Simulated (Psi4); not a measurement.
# Run report: Si2H5, property calculation

- system: Si2H5, multiplicity 2, SMILES [SiH2][SiH3]
- method: BLYP/6-31G*, UKS, dispersion D3M(0), ddPCM solvent acetonitrile (Psi4 1.11)

The run did not end well. The geometry comes from this level: PBE0-D4/def2-TZVP.

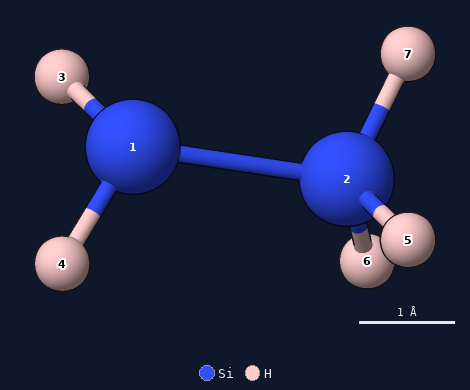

**Figure 1.** The structure (ball-and-stick view, seen at a tilt; atoms are numbered from 1 in the order of the input).

The input (job.in)
```
memory 1600 mb

molecule mol {
  0 2
  Si
  Si 1 2.32444
  H 1 1.488519 2 114.52243
  H 1 1.488478 3 109.94172 2 -130.59822
  H 2 1.486639 1 108.96684 4 -56.24176
  H 2 1.48994 5 108.53496 1 -123.05805
  H 2 1.48669 5 109.0627 6 -118.06565
  symmetry c1
}

set {
  reference uks
  diis false
  d_convergence 1e-09
  maxiter 80
  ddx true
  ddx_model pcm
  ddx_solvent acetonitrile
  ddx_radii_set uff
}

energy_value, wavefunction = energy('blyp-d3m/6-31G*', return_wfn=True)
oeprop(wavefunction, 'WIBERG_LOWDIN_INDICES', 'MULTIPOLE(3)', 'QUADRUPOLE', 'LOWDIN_CHARGES', 'MAYER_INDICES')
print_variables()
```

Machine: 1 thread of Intel Xeon @ 2.50GHz (Skylake/Cascade Lake), 160 GiB of memory available, shared host.

Run as:
```bash
psi4 -i job.in -o job.out -n 1
```

The program's output
```
Psi4 1.11 release

  PCM or DDX continuum solvation does not make use of molecular symmetry: further calculations in C1 point group.

   => Loading Basis Set <=

    Name: 6-31G*
    Role: ORBITAL
    Keyword: BASIS

   => BLYP-D3M: Empirical Dispersion <=

        s6 =       1.000000
        s8 =       1.841686
       sr6 =       1.279637
      beta =       0.014370

         ---------------------------------------------------------
                                   SCF
                              UKS Reference
                        1 Threads,   1525 MiB Core
         ---------------------------------------------------------

  ==> Geometry <==

    Molecular point group: c1
    Full point group: C1

    Geometry (in Angstrom), charge = 0, multiplicity = 2:

       Center              X                  Y                   Z               Mass
    ------------   -----------------  -----------------  -----------------  -----------------
         SI          -0.016752953886    -0.008103790165    -1.186486997221    27.976926534650
         SI          -0.016752953886    -0.008103790165     1.137953002779    27.976926534650
         H           -0.016752953886     1.346149096356    -1.804295974747     1.007825032230
         H            1.045669693475    -0.847901042638    -1.804196839784     1.007825032230
         H           -0.128688241326    -1.409565410223     1.621141718758     1.007825032230
         H            1.219063943165     0.593784432323     1.712764596427     1.007825032230
         H           -1.189178294408     0.767450588167     1.621875913221     1.007825032230

  Running in c1 symmetry.

  Rotational constants: A =      1.77219  B =      0.17925  C =      0.17481 [cm^-1]
  Rotational constants: A =  53128.89834  B =   5373.81660  C =   5240.81314 [MHz]
  Nuclear repulsion =   82.797395507358075

  Charge       = 0
  Multiplicity = 2
  Electrons    = 33
  Nalpha       = 17
  Nbeta        = 16

  ==> Algorithm <==

  SCF Algorithm Type is DF.
  DIIS disabled.
  MOM disabled.
  Fractional occupation disabled.
  Guess Type is SAD.
  Energy threshold   = 1.00e-06
  Density threshold  = 1.00e-09
  Integral threshold = 1.00e-12

  ==> Primary Basis <==

  Basis Set: 6-31G*
    Blend: 6-31G*
    Number of shells: 26
    Number of basis functions: 48
    Number of Cartesian functions: 48
    Spherical Harmonics?: false
    Max angular momentum: 2

  ==> DFT Potential <==

   => LibXC <=

    Version 7.1.2

   => Composite Functional: BLYP-D3MZERO2B <=

    BLYP GGA Exchange-Correlation Functional

    Deriv               =              1
    GGA                 =           TRUE
    Meta                =          FALSE

    Exchange Hybrid     =          FALSE
    MP2 Hybrid          =          FALSE

   => Exchange Functionals <=

    1.0000     XC_GGA_X_B88

   => Correlation Functionals <=

    1.0000     XC_GGA_C_LYP

   => LibXC Density Thresholds  <==

    XC_GGA_C_LYP:  1.00E-14
    XC_GGA_X_B88:  1.00E-15

   => Molecular Quadrature <=

    Radial Scheme          =       TREUTLER
    Pruning Scheme         =           NONE
    Nuclear Scheme         =       TREUTLER

    Blocking Scheme        =         OCTREE
    BS radius alpha        =              1
    Pruning alpha          =              1
    Radial Points          =             75
    Spherical Points       =            302
    Total Points           =         151946
    Total Blocks           =           1193
    Max Points             =            255
    Max Functions          =             48
    Weights Tolerance      =       1.00E-15

   => Loading Basis Set <=

    Name: (6-31G* AUX)
    Role: JKFIT
    Keyword: DF_BASIS_SCF

  +----------------------------------------------------------------+
  |                                                                |
  |                        888      888 Y8b    d8Y                 |
  |                        888      888  Y8b  d8Y                  |
  |                        888      888   Y8888Y                   |
  |                    .d88888  .d88888    Y88Y                    |
  |                   d88  888 d88  888    d88b                    |
  |                   888  888 888  888   d8888b                   |
  |                   Y88b 888 Y88b 888  d8Y  Y8b                  |
  |                     Y88888   Y88888 d8Y    Y8b                 |
  |                                                                |
  |                              |
  |                         Version: 0.7.0                         |
  |                                                                |
  +----------------------------------------------------------------+
    enable_fmm              = True
    eta                     = 0.1
    fmm_local_lmax          = 6
    fmm_multipole_lmax      = 9
    incore                  = False
    jacobi_n_diis           = 20
    lmax                    = 9
    logfile                 =
    maxiter                 = 100
    n_lebedev               = 302
    n_proc                  = 1
    shift                   = 0.0
    solvent_kappa           = 0.0
    solvent_epsilon         = 35.688
    solvent_epsilon_optical = 1.806
    tol                     = 1e-08

    DDX numerical integration setup:

    dft_block_scheme     = ATOMIC
    dft_nuclear_scheme   = BECKE
    dft_pruning_scheme   = ROBUST
    dft_radial_points    = 35
    dft_radial_scheme    = BECKE
    dft_spherical_points = 110

    Cavity sphere setup (in Angstrom):

    Charge       X            Y            Z          Radius
    ------   ----------   ----------   ----------   ----------
     14.00    -0.016753    -0.008104    -1.186487     2.362250
     14.00    -0.016753    -0.008104     1.137953     2.362250
      1.00    -0.016753     1.346149    -1.804296     1.587300
      1.00     1.045670    -0.847901    -1.804197     1.587300
      1.00    -0.128688    -1.409565     1.621142     1.587300
      1.00     1.219064     0.593784     1.712765     1.587300
      1.00    -1.189178     0.767451     1.621876     1.587300

    Cavity sphere setup (in Bohr):

    Charge       X            Y            Z          Radius
    ------   ----------   ----------   ----------   ----------
     14.00    -0.031658    -0.015314    -2.242135     4.464006
     14.00    -0.031658    -0.015314     2.150420     4.464006
      1.00    -0.031658     2.543853    -3.409625     2.999562
      1.00     1.976029    -1.602301    -3.409438     2.999562
      1.00    -0.243186    -2.663693     3.063514     2.999562
      1.00     2.303697     1.122090     3.236656     2.999562
      1.00    -2.247221     1.450271     3.064901     2.999562

  ==> Integral Setup <==

  DFHelper Memory: AOs need 0.008 GiB; user supplied 0.935 GiB.
  SCF_SUBTYPE=INCORE selected. In-core MEM_DF algorithm will be used.
  Using in-core AOs.

  ==> MemDFJK: Density-Fitted J/K Matrices <==

    J tasked:                   Yes
    K tasked:                    No
    wK tasked:                   No
    Memory [MiB]:               957
    Algorithm:                 Core
    Schwarz Cutoff:           1E-12
    Mask sparsity (%):       0.0868
    Fitting Condition:        1E-10

   => Auxiliary Basis Set <=

  Basis Set: (6-31G* AUX)
    Blend: CC-PVDZ-JKFIT
    Number of shells: 117
    Number of basis functions: 385
    Number of Cartesian functions: 385
    Spherical Harmonics?: false
    Max angular momentum: 3

  Cached 100.0% of DFT collocation blocks in 0.183 [GiB].

  Minimum eigenvalue in the overlap matrix is 7.2150822115E-03.
  Reciprocal condition number of the overlap matrix is 1.3176218572E-03.
    Using symmetric orthogonalization.

  ==> Pre-Iterations <==

  SCF Guess: Superposition of Atomic Densities via on-the-fly atomic UHF (no occupation information).

   -------------------------
    Irrep   Nso     Nmo
   -------------------------
     A         48      48
   -------------------------
    Total      48      48
   -------------------------

  ==> Iterations <==

                           Total Energy        Delta E     RMS |[F,P]|

   @DF-UKS iter SAD:  -581.44686777277104   -5.81447e+02   0.00000e+00
   @DF-UKS iter   1:  -581.78926723248264   -3.42399e-01   6.03075e-03 ADIIS
   @DF-UKS iter   2:  -581.82162456337437   -3.23573e-02   4.99758e-03 ADIIS
   @DF-UKS iter   3:  -581.86717632673185   -4.55518e-02   1.58897e-03 ADIIS
   @DF-UKS iter   4:  -581.86666296192902    5.13365e-04   1.65973e-03 ADIIS
   @DF-UKS iter   5:  -581.87211605692357   -5.45309e-03   6.91205e-05
   @DF-UKS iter   6:  -581.87211616846525   -1.11542e-07   6.86444e-05
   @DF-UKS iter   7:  -581.87211582976443    3.38701e-07   6.97577e-05
   @DF-UKS iter   8:  -581.87211537215546    4.57609e-07   7.13651e-05
   @DF-UKS iter   9:  -581.87211485982232    5.12333e-07   7.31234e-05
[... 61 lines of further cycles ...]
   @DF-UKS iter  71:  -581.87212532122862    5.38572e-08   1.24396e-05
   @DF-UKS iter  72:  -581.87212525570772    6.55209e-08   1.37200e-05
   @DF-UKS iter  73:  -581.87212517602961    7.96781e-08   1.51306e-05
   @DF-UKS iter  74:  -581.87212507909317    9.69364e-08   1.66881e-05
   @DF-UKS iter  75:  -581.87212496121435    1.17879e-07   1.84036e-05
   @DF-UKS iter  76:  -581.87212481779829    1.43416e-07   2.02983e-05
   @DF-UKS iter  77:  -581.87212464340507    1.74393e-07   2.23846e-05
   @DF-UKS iter  78:  -581.87212443122246    2.12183e-07   2.46896e-05
   @DF-UKS iter  79:  -581.87212417322098    2.58001e-07   2.72268e-05
   @DF-UKS iter  80:  -581.87212385929820    3.13923e-07   3.00309e-05

PsiException: Could not converge SCF iterations in 80 iterations.

  Failed to converge.

psi4.driver.p4util.exceptions.SCFConvergenceError: Could not converge SCF iterations in 80 iterations.

Printing out the relevant lines from the Psithon --> Python processed input file:
    core.set_global_option("MAXITER", 80)
    core.set_global_option("DDX", "true")
    core.set_global_option("DDX_MODEL", "pcm")
    core.set_global_option("DDX_SOLVENT", "acetonitrile")
    core.set_global_option("DDX_RADII_SET", "uff")
--> energy_value, wavefunction = energy('blyp-d3m/6-31G*', return_wfn=True)
    oeprop(wavefunction, 'WIBERG_LOWDIN_INDICES', 'MULTIPOLE(3)', 'QUADRUPOLE', 'LOWDIN_CHARGES', 'MAYER_INDICES')
    print_variables()

!------------------------------------------------------!
!                                                      !
!  Could not converge SCF iterations in 80 iterations. !
!                                                      !
!------------------------------------------------------!

    Psi4 run time: 0:01:15.97
```

Outcome

| quantity | value |
| --- | --- |
| outcome | not converged |
| wall time | 78 s |
| peak memory | 0.43 GiB |

Diagnosis

Settings chosen away from the usual ones: diis set to false; d_convergence set to 1e-09. The run did not converge: “Could not converge SCF iterations in 80 iterations.” Its last values are not results.
